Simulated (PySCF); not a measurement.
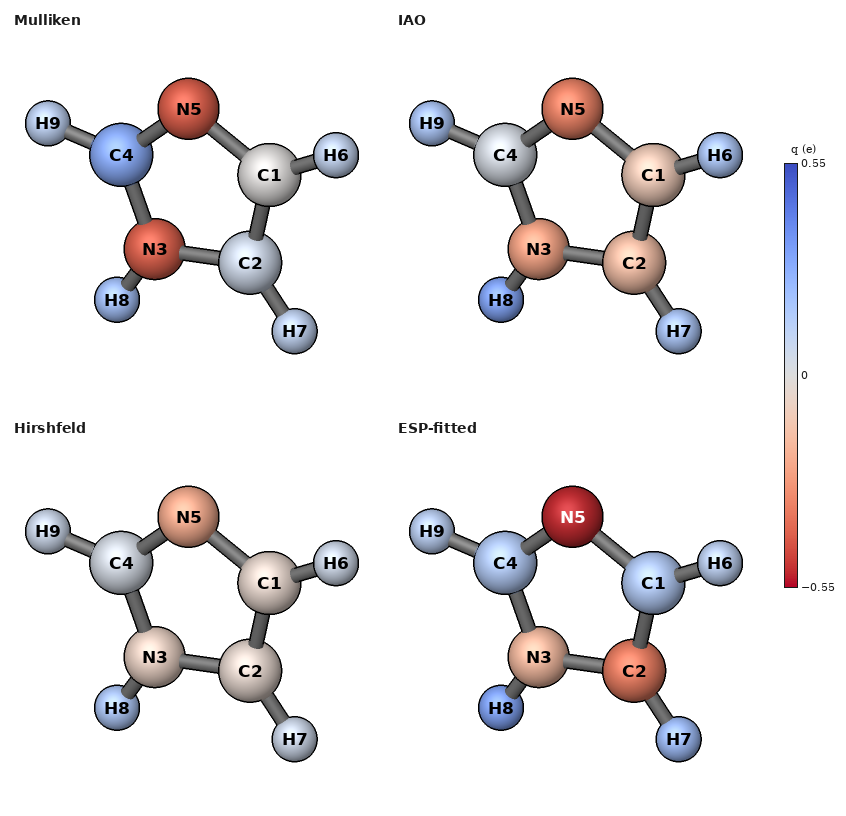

Atomic charges of one calculation by 4 schemes, on one colour scale. The computed structure is the end point of a GFN2-xTB optimisation. No frequency run is at hand to confirm it as a minimum. Method: PBE0/pcSseg-1 (PySCF 2.14.0).

**Which scheme gives the most polar picture (largest mean size of the charges)?**

The ESP-fitted charges are the largest in size here, and the Hirshfeld charges the smallest.

**On which atom do the schemes disagree most?**

On C2 (from −0.34 to 0.06 e).

List the charges (e), one line for each set of equivalent atoms.

| atom | Mulliken | IAO | Hirshfeld | ESP-fitted |
| --- | --- | --- | --- | --- |
| C1 | 0.00 | −0.10 | −0.05 | 0.14 |
| C2 | 0.06 | −0.15 | −0.04 | −0.34 |
| N3 | −0.41 | −0.24 | −0.07 | −0.17 |
| C4 | 0.27 | 0.03 | 0.03 | 0.14 |
| N5 | −0.41 | −0.33 | −0.21 | −0.51 |
| H6 | 0.09 | 0.16 | 0.05 | 0.11 |
| H7 | 0.10 | 0.17 | 0.06 | 0.20 |
| H8 | 0.19 | 0.29 | 0.16 | 0.30 |
| H9 | 0.11 | 0.17 | 0.06 | 0.12 |

The PBE0/pcSseg-1 NMR shielding run behind this (9 atoms in its input) needed 6.4 s of wall time on one thread (processor not recorded).
